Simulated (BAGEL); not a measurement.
**doublet AlNH3OF+: levels of theory compared**

Wanted: a comparison of 5 runs (UHF/STO-3G, UHF/3-21G, ROHF/6-31G*, UHF/6-31G*, ROHF/cc-pVDZ) of doublet AlNH3OF+. 

The calculation is run with BAGEL 1.2.2.

### Step 1. The molecule

AlNH3OF+ has 7 atoms, charge +1, and is taken as a doublet. SMILES of the parent species: `[NH2][Al]([OH])[F]`. The coordinates come from a PBE0-D4/def2-TZVP relaxation. This is one conformer, not always the lowest. That shape belongs to the parent species and isn't relaxed for this state.

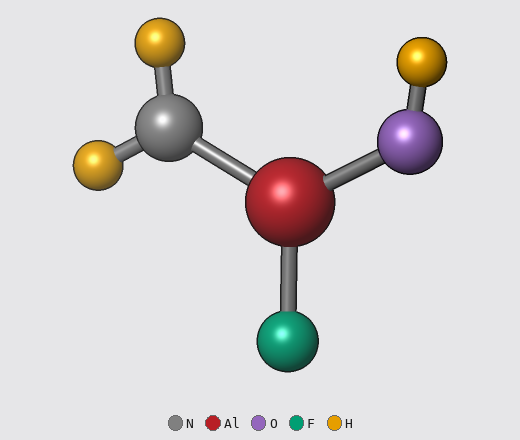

The structure, seen from a chosen angle (nitrogen grey, aluminium red, oxygen purple, fluorine teal, hydrogen amber).

### Step 2. The energy at UHF/STO-3G (density fitting with qzvpp-jkfit) (run 1)

The input, input.json:

```json
{ "bagel": [

{
  "title": "molecule",
  "basis": "sto-3g",
  "df_basis": "qzvpp-jkfit",
  "angstrom": "true",
  "geometry": [
    { "atom": "N", "xyz": [   -0.569800,    0.926800,   -0.530800 ] },
    { "atom": "Al", "xyz": [   -0.133300,   -0.630000,    0.151800 ] },
    { "atom": "O", "xyz": [    1.368400,   -1.004200,    0.819000 ] },
    { "atom": "F", "xyz": [   -1.265600,   -1.822100,    0.146500 ] },
    { "atom": "H", "xyz": [   -1.473200,    1.130200,   -0.925100 ] },
    { "atom": "H", "xyz": [    0.029600,    1.732300,   -0.586700 ] },
    { "atom": "H", "xyz": [    2.105200,   -0.401000,    0.879500 ] }
  ]
},
{ "title": "uhf", "charge": 1, "nopen": 1 },
{ "title": "print", "file": "orbitals.molden", "orbitals": "true" }

]}
```

Started as:

```bash
$ BAGEL_NUM_THREADS=1 BAGEL input.json > input.out
```

What it wrote:

```text
* using 1 threads per process

  ===============================================================
  ===============================================================

  *** Geometry ***

  { "atom" : "N", "xyz" : [     -1.076766,      1.751398,     -1.003067 ] },
  { "atom" : "Al", "xyz" : [     -0.251900,     -1.190527,      0.286860 ] },
  { "atom" : "O", "xyz" : [      2.585901,     -1.897663,      1.547686 ] },
  { "atom" : "F", "xyz" : [     -2.391637,     -3.443270,      0.276845 ] },
  { "atom" : "H", "xyz" : [     -2.783945,      2.135768,     -1.748186 ] },
  { "atom" : "H", "xyz" : [      0.055936,      3.273573,     -1.108702 ] },
  { "atom" : "H", "xyz" : [      3.978251,     -0.757780,      1.662014 ] },

  Number of auxiliary basis functions:      413

  Since a DF basis is specified, we compute 2- and 3-index integrals:
    o Being stored without compression. Storage requirement is 0.002 GB

  Number of basis functions:       27
  Number of electrons      :       40

    * METHOD: MOLECULE                             0.10

  *** Open-shell HF ***

  === Nuclear Repulsion ===
   160.6811355215

      * DIIS with orbital gradients will be used.

  === UHF iteration (sto-3g) ===
      0       -466.11394807          0.04805293           0.02
      1       -466.25744582          0.01774026           0.02
      2       -466.27510405          0.00643170           0.02
      3       -466.27766765          0.00108807           0.02
      4       -466.27802887          0.00028887           0.02
      5       -466.27807442          0.00010790           0.02
      6       -466.27808865          0.00002208           0.02
      7       -466.27808992          0.00000932           0.02
      8       -466.27809035          0.00000416           0.02
      9       -466.27809048          0.00000102           0.02
     10       -466.27809049          0.00000022           0.02
     11       -466.27809049          0.00000009           0.02
     12       -466.27809050          0.00000005           0.02
     13       -466.27809050          0.00000003           0.02
     14       -466.27809050          0.00000002           0.02
     15       -466.27809050          0.00000001           0.02
    * SCF iteration converged.

    * S^2 (UHF) is 0.7594

    * Permanent dipole moment:
           (    0.287388,    -3.159215,     1.170743) a.u.

    * METHOD: UHF                                  0.45

    * METHOD: PRINT                                0.00

  ===============================================================
```

It took 0.72 s on 1 thread of Arm Neoverse V2, shared host.

### Step 3. The energy at UHF/3-21G (density fitting with qzvpp-jkfit) (run 2)

The input, input.json:

```json
{ "bagel" : [

{
  "title" : "molecule",
  "basis" : "3-21g",
  "df_basis" : "qzvpp-jkfit",
  "angstrom" : true,
  "geometry" : [
    { "atom" : "N", "xyz" : [   -0.569800,    0.926800,   -0.530800 ] },
    { "atom" : "Al", "xyz" : [   -0.133300,   -0.630000,    0.151800 ] },
    { "atom" : "O", "xyz" : [    1.368400,   -1.004200,    0.819000 ] },
    { "atom" : "F", "xyz" : [   -1.265600,   -1.822100,    0.146500 ] },
    { "atom" : "H", "xyz" : [   -1.473200,    1.130200,   -0.925100 ] },
    { "atom" : "H", "xyz" : [    0.029600,    1.732300,   -0.586700 ] },
    { "atom" : "H", "xyz" : [    2.105200,   -0.401000,    0.879500 ] }
  ]
},
{ "title" : "uhf", "charge" : 1, "nopen" : 1 },
{ "title" : "print", "file" : "orbitals.molden", "orbitals" : true }

]}
```

Started as:

```bash
$ BAGEL_NUM_THREADS=1 BAGEL input.json > input.out
```

What it wrote:

```text
* using 1 threads per process

  ===============================================================
  ===============================================================

  *** Geometry ***

  { "atom" : "N", "xyz" : [     -1.076766,      1.751398,     -1.003067 ] },
  { "atom" : "Al", "xyz" : [     -0.251900,     -1.190527,      0.286860 ] },
  { "atom" : "O", "xyz" : [      2.585901,     -1.897663,      1.547686 ] },
  { "atom" : "F", "xyz" : [     -2.391637,     -3.443270,      0.276845 ] },
  { "atom" : "H", "xyz" : [     -2.783945,      2.135768,     -1.748186 ] },
  { "atom" : "H", "xyz" : [      0.055936,      3.273573,     -1.108702 ] },
  { "atom" : "H", "xyz" : [      3.978251,     -0.757780,      1.662014 ] },

  Number of auxiliary basis functions:      413

  Since a DF basis is specified, we compute 2- and 3-index integrals:
    o Being stored without compression. Storage requirement is 0.007 GB

  Number of basis functions:       46
  Number of electrons      :       40

    * METHOD: MOLECULE                             0.11

  *** Open-shell HF ***

  === Nuclear Repulsion ===
   160.6811355215

      * DIIS with orbital gradients will be used.

  === UHF iteration (3-21g) ===
      0       -469.46582935          0.07228670           0.05
      1       -469.61578090          0.04625053           0.04
      2       -469.66072351          0.02894489           0.05
      3       -469.68847375          0.00093903           0.04
      4       -469.68865722          0.00050034           0.05
      5       -469.68870541          0.00011480           0.04
      6       -469.68872682          0.00003103           0.04
      7       -469.68873156          0.00000844           0.05
      8       -469.68873234          0.00000367           0.05
      9       -469.68873254          0.00000158           0.05
     10       -469.68873256          0.00000057           0.05
     11       -469.68873257          0.00000029           0.04
     12       -469.68873257          0.00000011           0.05
     13       -469.68873257          0.00000006           0.04
     14       -469.68873257          0.00000004           0.05
     15       -469.68873257          0.00000002           0.05
     16       -469.68873257          0.00000001           0.04
    * SCF iteration converged.

    * S^2 (UHF) is 0.7568

    * Permanent dipole moment:
           (    0.029379,    -3.898454,     1.327873) a.u.

    * METHOD: UHF                                  0.85

    * METHOD: PRINT                                0.00

  ===============================================================
```

Run time: 1.1 s. Hardware: 1 thread of Arm Neoverse V2, shared host.

Run 3 isn't shown in full; the table further down has it.

### Step 4. A single-point energy at UHF/6-31G(d) (density fitting with qzvpp-jkfit, spherical functions) (run 4)

The input, input.json:

```json
{ "bagel": [

{
  "title": "molecule",
  "basis": "6-31gs.json",
  "df_basis": "qzvpp-jkfit",
  "angstrom": true,
  "geometry": [
    { "atom": "N", "xyz": [   -0.569800,    0.926800,   -0.530800 ] },
    { "atom": "Al", "xyz": [   -0.133300,   -0.630000,    0.151800 ] },
    { "atom": "O", "xyz": [    1.368400,   -1.004200,    0.819000 ] },
    { "atom": "F", "xyz": [   -1.265600,   -1.822100,    0.146500 ] },
    { "atom": "H", "xyz": [   -1.473200,    1.130200,   -0.925100 ] },
    { "atom": "H", "xyz": [    0.029600,    1.732300,   -0.586700 ] },
    { "atom": "H", "xyz": [    2.105200,   -0.401000,    0.879500 ] }
  ]
},
{ "title": "uhf", "charge": 1, "nopen": 1 },
{ "title": "print", "file": "orbitals.molden", "orbitals": true }

]}
```

The basis set 6-31G* is read from a file made from the Basis Set Exchange's data (not shown).

Started as:

```bash
$ BAGEL_NUM_THREADS=1 BAGEL input.json > input.out
```

What it wrote:

```text
* using 1 threads per process

  ===============================================================
  ===============================================================

  *** Geometry ***

  { "atom" : "N", "xyz" : [     -1.076766,      1.751398,     -1.003067 ] },
  { "atom" : "Al", "xyz" : [     -0.251900,     -1.190527,      0.286860 ] },
  { "atom" : "O", "xyz" : [      2.585901,     -1.897663,      1.547686 ] },
  { "atom" : "F", "xyz" : [     -2.391637,     -3.443270,      0.276845 ] },
  { "atom" : "H", "xyz" : [     -2.783945,      2.135768,     -1.748186 ] },
  { "atom" : "H", "xyz" : [      0.055936,      3.273573,     -1.108702 ] },
  { "atom" : "H", "xyz" : [      3.978251,     -0.757780,      1.662014 ] },

  Number of auxiliary basis functions:      413

  Since a DF basis is specified, we compute 2- and 3-index integrals:
    o Being stored without compression. Storage requirement is 0.014 GB

  Number of basis functions:       66
  Number of electrons      :       40

    * METHOD: MOLECULE                             0.13

  *** Open-shell HF ***

  === Nuclear Repulsion ===
   160.6811355215

      * DIIS with orbital gradients will be used.

  === UHF iteration (6-31gs.json) ===
      0       -471.92852950          0.06003858           0.07
      1       -472.10886385          0.04102347           0.07
      2       -472.17859155          0.02709344           0.07
      3       -472.23385021          0.00094630           0.07
      4       -472.23405537          0.00043948           0.07
      5       -472.23409753          0.00008997           0.07
      6       -472.23411283          0.00003367           0.07
      7       -472.23411801          0.00001289           0.07
      8       -472.23412004          0.00000496           0.07
      9       -472.23412045          0.00000195           0.07
     10       -472.23412052          0.00000101           0.07
     11       -472.23412054          0.00000034           0.07
     12       -472.23412054          0.00000016           0.07
     13       -472.23412054          0.00000007           0.07
     14       -472.23412054          0.00000003           0.07
     15       -472.23412054          0.00000002           0.07
     16       -472.23412054          0.00000001           0.07
     17       -472.23412054          0.00000001           0.06
    * SCF iteration converged.

    * S^2 (UHF) is 0.7577

    * Permanent dipole moment:
           (    0.106700,    -3.710223,     1.291956) a.u.

    * METHOD: UHF                                  1.32

    * METHOD: PRINT                                0.01

  ===============================================================
```

Wall time 1.6 s (1 thread of Arm Neoverse V2, shared host).

### Step 5. The energy at ROHF/cc-pVDZ (density fitting with qzvpp-jkfit) (run 5)

The input, input.json:

```json
{ "bagel" : [

{
  "title" : "molecule",
  "basis" : "cc-pvdz.json",
  "df_basis" : "qzvpp-jkfit",
  "angstrom" : true,
  "geometry" : [
    { "atom" : "N", "xyz" : [      -0.569800,       0.926800,      -0.530800 ] },
    { "atom" : "Al", "xyz" : [      -0.133300,      -0.630000,       0.151800 ] },
    { "atom" : "O", "xyz" : [       1.368400,      -1.004200,       0.819000 ] },
    { "atom" : "F", "xyz" : [      -1.265600,      -1.822100,       0.146500 ] },
    { "atom" : "H", "xyz" : [      -1.473200,       1.130200,      -0.925100 ] },
    { "atom" : "H", "xyz" : [       0.029600,       1.732300,      -0.586700 ] },
    { "atom" : "H", "xyz" : [       2.105200,      -0.401000,       0.879500 ] }
  ]
},

{ "title" : "rohf", "charge" : 1, "nopen" : 1 },

{ "title" : "print", "file" : "orbitals.molden", "orbitals" : true }

]}
```

The basis set cc-pVDZ is read from a file made from the Basis Set Exchange's data (not shown).

Started as:

```bash
$ BAGEL_NUM_THREADS=1 BAGEL input.json > input.out
```

What it wrote:

```text
* using 1 threads per process

  ===============================================================
  ===============================================================

  *** Geometry ***

  { "atom" : "N", "xyz" : [     -1.076766,      1.751398,     -1.003067 ] },
  { "atom" : "Al", "xyz" : [     -0.251900,     -1.190527,      0.286860 ] },
  { "atom" : "O", "xyz" : [      2.585901,     -1.897663,      1.547686 ] },
  { "atom" : "F", "xyz" : [     -2.391637,     -3.443270,      0.276845 ] },
  { "atom" : "H", "xyz" : [     -2.783945,      2.135768,     -1.748186 ] },
  { "atom" : "H", "xyz" : [      0.055936,      3.273573,     -1.108702 ] },
  { "atom" : "H", "xyz" : [      3.978251,     -0.757780,      1.662014 ] },

  Number of auxiliary basis functions:      413

  Since a DF basis is specified, we compute 2- and 3-index integrals:
    o Being stored without compression. Storage requirement is 0.019 GB

  Number of basis functions:       75
  Number of electrons      :       40

    * METHOD: MOLECULE                             0.14

  *** Open-shell HF ***

  === Nuclear Repulsion ===
   160.6811355215

      * DIIS with orbital gradients will be used.

  === ROHF iteration (cc-pvdz.json) ===
      0       -471.93952573          0.04214364           0.08
      1       -472.11726766          0.03199463           0.08
      2       -472.19199529          0.02038180           0.08
      3       -472.25638251          0.00105196           0.08
      4       -472.25654176          0.00034544           0.08
      5       -472.25656789          0.00009340           0.08
      6       -472.25657083          0.00002560           0.08
      7       -472.25657156          0.00000781           0.08
      8       -472.25657166          0.00000297           0.08
      9       -472.25657172          0.00000099           0.08
     10       -472.25657175          0.00000043           0.08
     11       -472.25657174          0.00000017           0.08
     12       -472.25657174          0.00000008           0.08
     13       -472.25657174          0.00000002           0.08
     14       -472.25657174          0.00000001           0.08
    * SCF iteration converged.

    * S^2 (ROHF) is 0.7500

    * Permanent dipole moment:
           (    0.058526,    -3.711112,     1.274828) a.u.

    * METHOD: ROHF                                 1.34

    * METHOD: PRINT                                0.01

  ===============================================================
```

It took 1.7 s on 1 thread of Arm Neoverse V2, shared host; peak memory 0.091 GiB.

### Step 6. All runs side by side

| run | level | energy (Eh) | ⟨S²⟩ | wall time |
| --- | --- | --- | --- | --- |
| 1 | UHF/STO-3G (density fitting with qzvpp-jkfit) | -466.278091 | 0.759 | 0.72 s |
| 2 | UHF/3-21G (density fitting with qzvpp-jkfit) | -469.688733 | 0.757 | 1.1 s |
| 3 | ROHF/6-31G* (density fitting with qzvpp-jkfit, spherical functions) | -472.229864 | 0.750 | 1.4 s |
| 4 | UHF/6-31G* (density fitting with qzvpp-jkfit, spherical functions) | -472.234121 | 0.758 | 1.6 s |
| 5 | ROHF/cc-pVDZ (density fitting with qzvpp-jkfit) | -472.256572 | 0.750 | 1.7 s |

### Step 7. Results

| quantity | value |
| --- | --- |
| run 5: total energy | -472.25657 Eh |
| run 5: ⟨S²⟩ | 0.750 |

In words: In run 1 the basis is minimal, so the values are rough. All runs together took 6.6 s, the longest 1.7 s.
